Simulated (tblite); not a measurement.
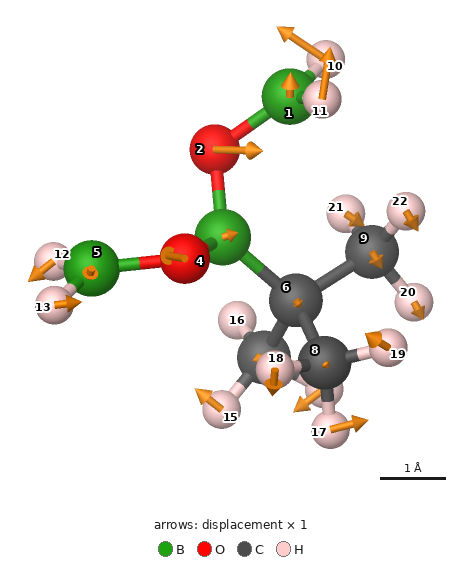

A relaxation of C₄H₁₃B₃O₂. The starting structure is drawn; orange arrows show the displacements, at their true length. The two geometries are superimposed by the best rigid fit.

Style: ball-and-stick. Shown at a tilt.

Computed with GFN2-xTB geometry optimisation, gas phase in tblite 0.8.0. 

Q: What did the optimiser do to the structure, and how much energy did it gain?

A: The largest moves after the best rigid fit, 0.94 Å, are those of O and H atoms. By element the largest moves are H 0.94 Å, O 0.93 Å, B 0.43 Å, C 0.32 Å. Some distances before and after: B–O 1.477 → 1.299 Å, B–O 1.453 → 1.299 Å, B–O 1.465 → 1.327 Å, B–C 1.586 → 1.636 Å. Bond angles that change, for instance: B–O–B 111.8° → 177.8°, B–O–B 113.0° → 177.0°, C–C–H 103.8° → 110.4°. Among other motions, groups turn about B–C by about 40°, C–C by about 40°. After 83 geometry steps the energy has fallen by 58.1 kcal/mol. The run took 1.1 s on 1 thread of Arm Neoverse N1, on a shared host.
